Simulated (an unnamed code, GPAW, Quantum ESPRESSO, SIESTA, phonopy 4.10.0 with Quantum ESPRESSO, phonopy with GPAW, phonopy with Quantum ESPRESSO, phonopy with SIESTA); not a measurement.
**Te2Mo (P-3m1): frozen phonons in the unit cell**

Wanted: relaxed cell and Γ modes of Te2Mo (P-3m1), from more than one program.

Method: DFT LDA, scalar-relativistic, plane waves, JTH PAW pseudopotentials (first level), in Quantum ESPRESSO 7.5.

### Step 1. The starting structure

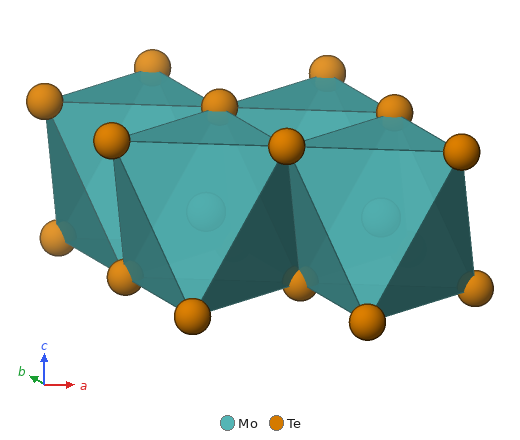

The cell as given, slightly off an axis (molybdenum teal, tellurium orange). Some periodic images of atoms are drawn too.

The cell holds 3 atoms: 1 Mo and 2 Te. Cell: a = 3.530 Å, b = 3.530 Å, c = 20.000 Å, α = 90.0°, β = 90.0°, γ = 120.0°. Vacuum lies along c.

As a file:

```cif
data_structure
_symmetry_space_group_name_H-M 'P 1'
_symmetry_Int_Tables_number 1
_cell_length_a 3.5300
_cell_length_b 3.5300
_cell_length_c 20.0000
_cell_angle_alpha 90.000
_cell_angle_beta 90.000
_cell_angle_gamma 120.000
_cell_volume 215.83
loop_
_atom_site_label
_atom_site_type_symbol
_atom_site_fract_x
_atom_site_fract_y
_atom_site_fract_z
_atom_site_occupancy
Mo1 Mo 0.00000 0.00000 0.50000 1
Te2 Te 0.33333 0.66667 0.58280 1
Te3 Te 0.66667 0.33333 0.41720 1
```

### Step 2. A probe with smearing

A cheap run with smearing and empty bands tells whether the crystal has a gap, which sets the smearing width and the k meshes later on.

This step: DFT LDA, scalar-relativistic, plane waves, PAW; PAW set soft_1 (unnamed code).

Contents of input.yaml:

```yaml
crystal:
  lattice:
    - [3.53, 0.0, 0.0]
    - [-1.765, 3.05707, 0.0]
    - [0.0, 0.0, 20.0]
  atoms:
    - { symbol: Mo, position: [0.0, 0.0, 0.5] }
    - { symbol: Te, position: [0.333333, 0.666667, 0.5828] }
    - { symbol: Te, position: [0.666667, 0.333333, 0.4172] }
kpoints:
  mp_grid: { grid: [6, 6, 1] }
hamiltonian:
  xc: lda
  pseudopotentials: { kind: paw, paw: { folder: soft_1 }, xc_functional: pbe }
scf:
  occupations: { method: gaussian, width: 0.1 }
output:
  forces: true
  stress: true
  eigenvalues: true
```

The run is started by

```bash
$ dft run input.yaml --threads 2 --pin off --max-ram 5120MiB --backend cpu --events-out ev --progress --plain --runs-dir out
```

Numbers of over 12 decimals in the logs are rounded to 6 here.

Output:

```text
Warning: the atoms were moved onto the symmetric positions of the space group found under crystal.symmetry.tolerance 1.0e-5 (fractional; no operation is sought that the atoms, as they stand in a round, miss by more than twice it, and no atom is moved by as much as it), and the run uses the moved positions. Before a round's move an operation carried an atom to 3.53e-6 Å from where it should land, the largest such dist [...]
Engine: dft, aarch64-unknown-linux-gnu
Pseudopotentials: kind: paw
Pseudopotential: Mo, paw, valence charge 14, recommended cutoff 420 eV (normal), soft_1/Mo.paw
Pseudopotential: Te, paw, valence charge 16, recommended cutoff 420 eV (normal), soft_1/Te.paw
Functional definition: SPW92
  exchange = slater_x
  correlation = pw_c
Crystal: 3 atoms, lattice volume = 215.829 Å³
Basis set: ecut = 420 eV, 4165 PW (Γ)
[...]
E_smearing   = -0.003851  (= −TS)
  E_closure    = 0.000000  (closes the sum)
  Σ components = -18497.313775   (vs F -18497.313775, Δ=0.00e0)
--- Forces (eV/Å), atoms counted from 1 ---
  atom   1  Mo     0.00000000     0.00000000     0.00000000
  atom   2  Te     0.00000000     0.00000000     1.85606110
  atom   3  Te    -0.00000000    -0.00000000    -1.85606110
  max |Σ_I F_I| component: 4.44e-16 eV/Å
--- Stress (GPa, compression-positive) ---
        1.336047       0.000000      -0.000000
        0.000000       1.336047       0.000000
        0.000000       0.000000       4.563945
  P = ⅓ Tr σ = 2.4120 GPa (24.120 kbar)
--- Band table (eV; the first three rows and the last of 7) ---
  k-point 0: bands = [... 19 lower, -0.8683, 0.2964, 0.2964, 0.5764, 2.4911, 2.4911, 5.2615, 5.4842, ... 1 higher]
  k-point 1: bands = [... 19 lower, -1.0529, -0.1550, -0.1204, 0.4270, 2.0393, 2.6786, 3.7898, 4.9754, ... 1 higher]
  k-point 2: bands = [... 19 lower, -1.8925, -0.7254, -0.1288, -0.0865, 2.1377, 2.1592, 4.1583, 4.9125, ... 1 higher]
  k-point 6: bands = [... 19 lower, -2.1384, -1.7693, -1.7693, 1.4975, 1.7908, 1.7908, 3.9818, 3.9818, ... 1 higher]
[key lines of the parts left out:]
SCF converged after 8 iterations
Free energy (F): -18497.313775 eV
Fermi energy:    1.574556 eV
```

It took 2.9 s on 2 threads of Arm Neoverse V2, shared host; peak memory 0.4 GiB; 3.6 s of CPU time.

Worked out from the results:

| Quantity | Value |
| --- | --- |
| gap on the k-mesh | 0.1745 eV |
| area per atom | 3.597 Å² |

A gap of 0.17 eV on this mesh is too small to trust, so smearing is kept.

### Step 3. The level's own cell, Quantum ESPRESSO LDA

A level has its own equilibrium cell, which is sought here; levels that aren't relaxed below take the first one's cell. Plane waves with JTH PAW potentials: the basis doesn't move with the atoms and converges with the cutoff.

This step: DFT LDA, scalar-relativistic, plane waves, JTH PAW pseudopotentials (Quantum ESPRESSO 7.5).

Contents of relax.py:

```python
import os
import numpy as np
from ase.io import read, write
from ase.calculators.espresso import Espresso, EspressoProfile
from ase.constraints import FixSymmetry
from ase.optimize import BFGS
from ase.filters import FrechetCellFilter

def calculator(label):
    return Espresso(profile=EspressoProfile(command='mpirun -n 2 pw.x -nk 2', pseudo_dir=os.path.abspath('pseudo')), directory=label,
                    pseudopotentials={'Mo': 'Mo.upf', 'Te': 'Te.upf'}, kpts=(12, 12, 1),
                    input_data=dict(ecutwfc=54.0, ecutrho=270.0, occupations='smearing', smearing='fd', degauss=0.00735, conv_thr=1e-10,
                                    mixing_beta=0.7, electron_maxstep=200, tprnfor=True, tstress=True))

atoms = read('POSCAR')
atoms.set_constraint(FixSymmetry(atoms, symprec=1e-3))
atoms.calc = calculator('relax')
opt = BFGS(FrechetCellFilter(atoms, mask=[1, 1, 0, 0, 0, 1]), trajectory='relax.traj')
if not opt.run(fmax=0.002, steps=80):
    raise RuntimeError('relaxation not converged')
print('cell', atoms.cell.cellpar().round(4), 'volume per atom', round(atoms.get_volume() / len(atoms), 4))
```

Contents of POSCAR:

```
Mo Te
 1.0000000000000000
     3.5299999999999998    0.0000000000000000    0.0000000000000000
    -1.7649999999999999    3.0570700000000000    0.0000000000000000
     0.0000000000000000    0.0000000000000000   20.0000000000000000
 Mo  Te 
   1   2
Direct
  0.0000000000000000  0.0000000000000000  0.5000000000000000
  0.3333330000000000  0.6666670000000000  0.5828000000000000
  0.6666670000000000  0.3333330000000000  0.4172000000000001
```

The run is started by

```bash
$ python relax.py
```

Output:

```text
[banners, grids, parts of the stress and lines that vanish by symmetry left out]
[clock times left out]
Step          Energy          fmax
BFGS:    0   -14394.799679        2.029879
BFGS:    1   -14394.914595        1.486825
BFGS:    2   -14395.044520        0.477089
BFGS:    3   -14395.059492        0.585222
[...]
BFGS:    8   -14395.144170        0.003296
BFGS:    9   -14395.144178        0.000104
cell [  3.4255   3.4255  20.      90.      90.     120.    ] volume per atom 67.7454
```

Hardware: 2 MPI ranks.

The steps of the relaxation:

```tsv
step	energy less that of the first step (eV)	largest force (eV/Å)	volume (Å³)
1	0.0000	2.0299	215.83
2	-0.1149	1.4868	217.47
3	-0.2448	0.3673	220.08
4	-0.2598	0.1642	219.44
5	-0.2901	0.1551	215.91
6	-0.3189	0.3324	210.13
7	-0.3382	0.2620	204.64
8	-0.3441	0.0624	202.93
9	-0.3445	0.0001	203.17
10	-0.3445	0.0001	203.24
```

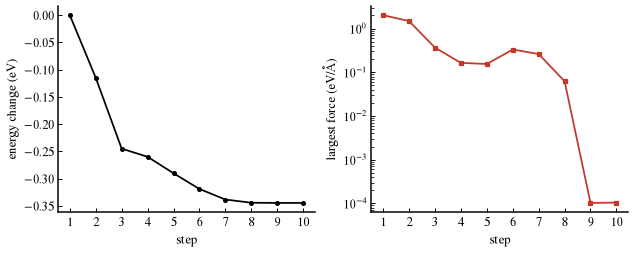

Energy and largest force along the relaxation.

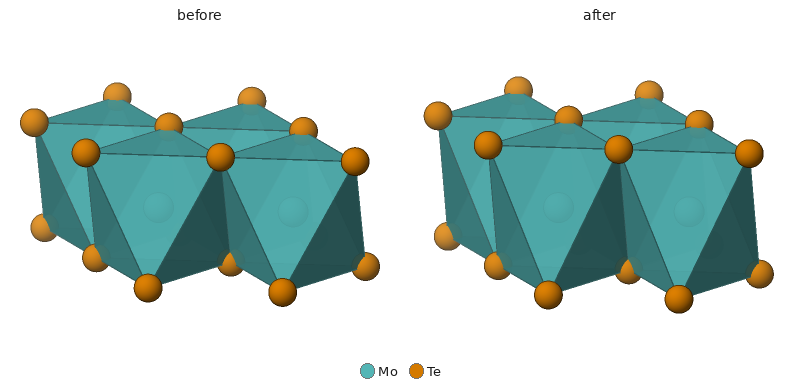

Before and after, at one scale.

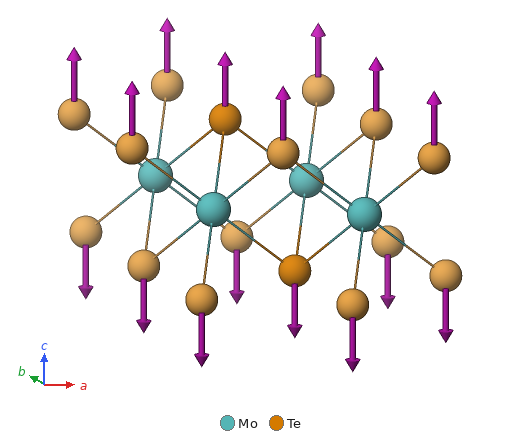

Displacements in the relaxation, exaggerated, measured against the changing cell; the longest in the cell stands for 0.20 Å. Some periodic images of atoms are drawn too.

```tsv
cell as run	before	after	change
a (Å)	3.530	3.425	-3.0 %
b (Å)	3.530	3.425	-3.0 %
```

The atoms that moved most (Å, along periodic axes as changes of fractional coordinates times the final cell, across vacuum about the mean position):

```tsv
atom	dx	dy	dz	length
Te2	0.000	0.000	0.200	0.200
Te3	0.000	0.000	-0.200	0.200
```

The relaxed structure:

```
CELL_PARAMETERS angstrom
3.42547 0.00000 0.00000
-1.71273 2.96654 0.00000
0.00000 0.00000 20.00000
ATOMIC_POSITIONS crystal
Mo 0.00000 0.00000 0.50000
Te 0.33333 0.66667 0.59282
Te 0.66667 0.33333 0.40718
```

Numbers from this step:

```yaml
area_per_atom: 3.387 Å²
```

The cutoff is raised for this step, since the stress converges more slowly than the forces and a low one would shrink the cell.

### Step 4. Forces on displaced atoms, Quantum ESPRESSO LDA (own cell)

At the zone centre all cells move alike, so single atoms of the unit cell are moved, by 0.02 Å along the few directions that symmetry leaves unlike. In this tall cell the chosen directions point almost along c, so the in-plane shifts are only some thousandths of an Å and the in-plane and shear modes carry more noise.

Contents of forces.py:

```python
import os
import numpy as np
from ase.io import read, write
from ase.calculators.espresso import Espresso, EspressoProfile
from glob import glob

def calculator(label):
    return Espresso(profile=EspressoProfile(command='mpirun -n 2 pw.x -nk 2', pseudo_dir=os.path.abspath('pseudo')), directory=label,
                    pseudopotentials={'Mo': 'Mo.upf', 'Te': 'Te.upf'}, kpts=(12, 12, 1),
                    input_data=dict(ecutwfc=40.0, ecutrho=200.0, occupations='smearing', smearing='fd', degauss=0.00735, conv_thr=1e-10,
                                    mixing_beta=0.7, electron_maxstep=200, tprnfor=True, tstress=False))

forces = []
for name in sorted(glob('POSCAR-*')):
    atoms = read(name, format='vasp')
    atoms.calc = calculator(name.replace('POSCAR', 'disp'))
    forces.append(atoms.get_forces())
    print(name, 'energy', round(atoms.get_potential_energy(), 6), 'eV  largest force', round(float(abs(forces[-1]).max()), 5), 'eV/A', flush=True)
np.save('forces.npy', np.array(forces))
```

Contents of POSCAR:

```
Mo Te
 1.0000000000000000
     3.4254698692278427    0.0000000000000000    0.0000000000000000
    -1.7127349096139213    2.9665439410832275    0.0000000000000000
     0.0000000000000000    0.0000000000000000   20.0000000000000000
 Mo  Te 
   1   2
Direct
  0.0000000000000000  0.0000000000000000  0.5000000000000000
  0.3333333333333333  0.6666666666666666  0.5928171000000000
  0.6666666666666666  0.3333333333333333  0.4071829000000000
```

Contents of displace.py:

```python
import phonopy
from phonopy.interface.calculator import read_crystal_structure, write_supercells_with_displacements

cell, info = read_crystal_structure('POSCAR', interface_mode='vasp')
ph = phonopy.Phonopy(cell, supercell_matrix=[1, 1, 1], primitive_matrix='P')
ph.generate_displacements(distance=0.02)
write_supercells_with_displacements('vasp', ph.supercell, ph.supercells_with_displacements)
ph.save('phonopy_disp.yaml')
print(len(ph.supercells_with_displacements), 'displaced supercells of', len(ph.supercell), 'atoms')
```

The run is started by

```bash
$ python displace.py
$ python forces.py
```

Output:

```text
POSCAR-001 energy -14395.134987 eV  largest force 0.33067 eV/A
POSCAR-002 energy -14395.136266 eV  largest force 0.20141 eV/A
POSCAR-003 energy -14395.136171 eV  largest force 0.21417 eV/A
```

Hardware: 2 MPI ranks.

The largest force components lie between 0.20 and 0.33 eV/Å. The forces are taken at 40 Ry, well under the cutoff of the relaxation, so they carry a larger basis error.

### Step 5. Force constants by phonopy, Quantum ESPRESSO LDA (own cell)

Forces over shifts give the constants, symmetry fills in the rest, and the drift of the forces is removed so that the acoustic modes vanish at Γ.

Contents of phonons.py:

```python
import numpy as np
import phonopy

ph = phonopy.load('phonopy_disp.yaml', produce_fc=False, is_nac=False)
f = np.load('forces.npy')
ph.forces = f - f.mean(axis=1, keepdims=True)
ph.produce_force_constants()
ph.symmetrize_force_constants()
ph.run_qpoints([[0, 0, 0]])
print('THz', np.round(ph.qpoints.frequencies[0], 3))
ph.set_irreps([0, 0, 0], degeneracy_tolerance=0.05)
ph.show_irreps()
```

The run is started by

```bash
$ python phonons.py
```

Output:

```text
THz [0.    0.    0.    3.423 3.423 4.93  5.504 5.504 7.668]

-------------------------------
  Irreducible representations
-------------------------------
q-point: [0. 0. 0.]
Point group: -3m
Point group at q-point: -3m

Original rotation matrices:

     1         2         3         4         5         6
 --------  --------  --------  --------  --------  --------
  1  0  0  -1  0  0   0 -1  0   0  1  0  -1  1  0   1 -1  0
  0  1  0   0 -1  0   1 -1  0  -1  1  0  -1  0  0   1  0  0
  0  0  1   0  0 -1   0  0  1   0  0 -1   0  0  1   0  0 -1

     7         8         9        10        11        12
 --------  --------  --------  --------  --------  --------
  0  1  0   0 -1  0   1 -1  0  -1  1  0  -1  0  0   1  0  0
  1  0  0  -1  0  0   0 -1  0   0  1  0  -1  1  0   1 -1  0
  0  0 -1   0  0  1   0  0 -1   0  0  1   0  0 -1   0  0  1

Transformation matrix:

 1.000 -0.000  0.000
 0.000  1.000  0.000
 0.000  0.000  1.000

Rotation matrices after transformation matrix:

     E         i        C3        S6        C3        S6
 --------  --------  --------  --------  --------  --------
  1  0  0  -1  0  0   0 -1  0   0  1  0  -1  1  0   1 -1  0
  0  1  0   0 -1  0   1 -1  0  -1  1  0  -1  0  0   1  0  0
  0  0  1   0  0 -1   0  0  1   0  0 -1   0  0  1   0  0 -1

    C2'       sgd       C2'       sgd       C2'       sgd
 --------  --------  --------  --------  --------  --------
  0  1  0   0 -1  0   1 -1  0  -1  1  0  -1  0  0   1  0  0
  1  0  0  -1  0  0   0 -1  0   0  1  0  -1  1  0   1 -1  0
  0  0 -1   0  0  1   0  0 -1   0  0  1   0  0 -1   0  0  1

Character table:

  1 (  -0.000): Not found. Try adjusting tolerance value in IRREPS.
    ( 3,   0.0) ( 3, 180.0) ( 0,   0.0) ( 0,   0.0) ( 0,   0.0) ( 0,   0.0)
    ( 1, 180.0) ( 1,   0.0) ( 1, 180.0) ( 1,   0.0) ( 1, 180.0) ( 1,   0.0)

  4 (   3.423): Eg
    ( 2,   0.0) ( 2,   0.0) ( 1, 180.0) ( 1, 180.0) ( 1, 180.0) ( 1, 180.0)
    ( 0,   0.0) ( 0,   0.0) ( 0,   0.0) ( 0,   0.0) ( 0,   0.0) ( 0,   0.0)

  6 (   4.930): A1g
    ( 1,   0.0) ( 1,   0.0) ( 1,   0.0) ( 1,   0.0) ( 1,   0.0) ( 1,   0.0)
    ( 1,   0.0) ( 1,   0.0) ( 1,   0.0) ( 1,   0.0) ( 1,   0.0) ( 1,   0.0)

  7 (   5.504): Eu
    ( 2,   0.0) ( 2, 180.0) ( 1, 180.0) ( 1,   0.0) ( 1, 180.0) ( 1,   0.0)
    ( 0,   0.0) ( 0,   0.0) ( 0,   0.0) ( 0,   0.0) ( 0,   0.0) ( 0,   0.0)

  9 (   7.668): A2u
    ( 1,   0.0) ( 1, 180.0) ( 1,   0.0) ( 1, 180.0) ( 1,   0.0) ( 1, 180.0)
    ( 1, 180.0) ( 1,   0.0) ( 1, 180.0) ( 1,   0.0) ( 1, 180.0) ( 1,   0.0)
```

Numbers from this step:

```
highest optical zone-centre mode (no LO-TO term) : 255.8 cm⁻¹
lowest optical zone-centre mode                  : 114.2 cm⁻¹
```

No LO-TO term; unit eigenvectors of the mass-weighted matrix. The modes at Γ (shares of kinetic energy by element, %):

```tsv
mode	frequency (cm⁻¹)	Mo %	Te %
1	0.0	27	73
2	0.0	27	73
3	0.0	27	73
4	114.2	0	100
5	114.2	0	100
6	164.5	0	100
7	183.6	73	27
8	183.6	73	27
9	255.8	73	27
```

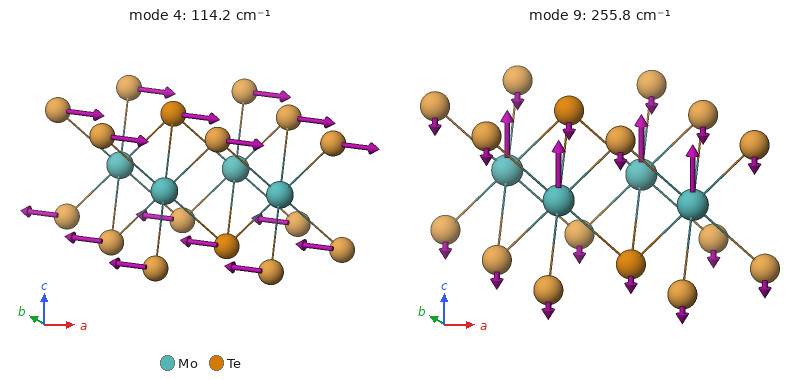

Displacement patterns of modes 4 and 9 at Γ; arrows are exaggerated. Some periodic images of atoms are drawn too.

The lowest optical mode at Γ lies at 114 cm⁻¹.

### Step 6. The level's own cell, GPAW LDA

A level has its own equilibrium cell, which is sought here; levels that aren't relaxed below take the first one's cell. Plane waves don't move with the atoms and converge with the cutoff; the PAW setups add fixed atomic parts.

This step: DFT LDA, scalar-relativistic, plane waves, GPAW PAW setups (GPAW 26.7.0).

Contents of relax.py:

```python
import os
import numpy as np
from ase.io import read, write
from gpaw import GPAW, PW, FermiDirac
from ase.constraints import FixSymmetry
from ase.optimize import BFGS
from ase.filters import FrechetCellFilter

def calculator(label):
    return GPAW(mode=PW(650), xc='LDA', kpts={'size': (12, 12, 1), 'gamma': True}, occupations=FermiDirac(0.1),
                convergence={'forces': 1e-4, 'density': 1e-7}, maxiter=200, txt=label + '.txt')

atoms = read('POSCAR')
atoms.set_constraint(FixSymmetry(atoms, symprec=1e-3))
atoms.calc = calculator('relax')
opt = BFGS(FrechetCellFilter(atoms, mask=[1, 1, 0, 0, 0, 1]), trajectory='relax.traj')
if not opt.run(fmax=0.002, steps=80):
    raise RuntimeError('relaxation not converged')
print('cell', atoms.cell.cellpar().round(4), 'volume per atom', round(atoms.get_volume() / len(atoms), 4))
```

POSCAR is that of step 4.

The run is started by

```bash
$ mpirun -n 2 gpaw python relax.py
```

Output:

```text
[clock times left out]
Step          Energy          fmax
BFGS:    0      -20.580995        0.286976
BFGS:    1      -20.584325        0.225054
BFGS:    2      -20.588699        0.045468
BFGS:    3      -20.588772        0.038338
BFGS:    4      -20.589147        0.013488
BFGS:    5      -20.589156        0.003180
BFGS:    6      -20.589156        0.000184
cell [  3.398   3.398  20.     90.     90.    120.   ] volume per atom 66.6625
cell [  3.398   3.398  20.     90.     90.    120.   ] volume per atom 66.6625
```

The steps of the relaxation:

```tsv
step	energy less that of the first step (eV)	largest force (eV/Å)	volume (Å³)
1	0.0000	0.2266	203.24
2	-0.0033	0.1610	202.68
3	-0.0077	0.0455	200.90
4	-0.0078	0.0383	200.86
5	-0.0082	0.0055	200.18
6	-0.0082	0.0028	200.02
7	-0.0082	0.0002	199.99
```

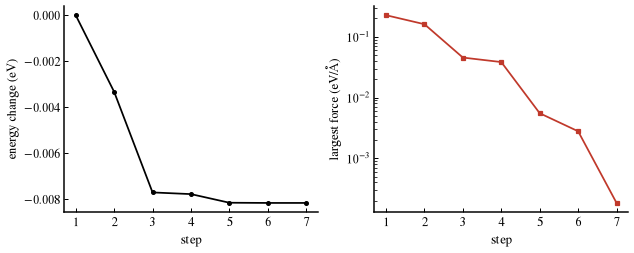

Energy and largest force along the relaxation.

```tsv
cell as run	before	after	change
a (Å)	3.425	3.398	-0.8 %
b (Å)	3.425	3.398	-0.8 %
```

The relaxed structure:

```
CELL_PARAMETERS angstrom
3.39798 0.00000 0.00000
-1.69899 2.94274 0.00000
0.00000 0.00000 20.00000
ATOMIC_POSITIONS crystal
Mo 0.00000 0.00000 0.50000
Te 0.33333 0.66667 0.59253
Te 0.66667 0.33333 0.40747
```

Worked out from the results:

```yaml
area_per_atom: 3.333 Å²
```

The cutoff is raised for this step, since the stress converges more slowly than the forces and a low one would shrink the cell.

### Step 7. Forces on displaced atoms, GPAW LDA (own cell)

In this tall cell the chosen directions point almost along c, so the in-plane shifts are only some thousandths of an Å and the in-plane and shear modes carry more noise.

Contents of forces.py:

```python
import os
import numpy as np
from ase.io import read, write
from gpaw import GPAW, PW, FermiDirac
from glob import glob
from ase.parallel import parprint, world

def calculator(label):
    return GPAW(mode=PW(500), xc='LDA', kpts={'size': (12, 12, 1), 'gamma': True}, occupations=FermiDirac(0.1),
                convergence={'forces': 1e-4, 'density': 1e-7}, maxiter=200, txt=label + '.txt')

forces = []
for name in sorted(glob('POSCAR-*')):
    atoms = read(name, format='vasp')
    atoms.calc = calculator(name.replace('POSCAR', 'disp'))
    forces.append(atoms.get_forces())
    parprint(name, 'energy', round(atoms.get_potential_energy(), 6), 'eV  largest force', round(float(abs(forces[-1]).max()), 5), 'eV/A', flush=True)
if world.rank == 0:
    np.save('forces.npy', np.array(forces))
```

Contents of POSCAR:

```
Mo Te
 1.0000000000000000
     3.3979832156850249    0.0000000000000000    0.0000000000000000
    -1.6989916078425125    2.9427397864163689    0.0000000000000000
     0.0000000000000000    0.0000000000000000   20.0000000000000000
 Mo  Te 
   1   2
Direct
  0.0000000000000000  0.0000000000000000  0.5000000000000000
  0.3333333333333333  0.6666666666666666  0.5925313000000000
  0.6666666666666666  0.3333333333333333  0.4074687000000000
```

displace.py is that of step 4.

The run is started by

```bash
$ python displace.py
$ mpirun -n 2 gpaw python forces.py
```

Output:

```text
POSCAR-001 energy -20.555789 eV  largest force 0.32974 eV/A
POSCAR-002 energy -20.556843 eV  largest force 0.20294 eV/A
POSCAR-003 energy -20.557096 eV  largest force 0.21629 eV/A
```

Hardware: 2 MPI ranks.

Numbers from this step:

| Property | Result |
| --- | --- |
| net force left over, by displaced cell | 3.00e-5, 0, 0 eV/Å |

The largest force components lie between 0.20 and 0.33 eV/Å.

[end of part 1 of 2]

[Host names and launcher messages were left out of these logs when they were recorded.]

[Logs are printed without paths, hosts, clocks, repeated set-up lines and the standing remarks that a program may print on its own settings, such as how far it seeks lower states.]

[Hosts, paths, dates, database ids (printed as entryN), source tags and the programs' standing remarks are cut or masked in the printed files.]
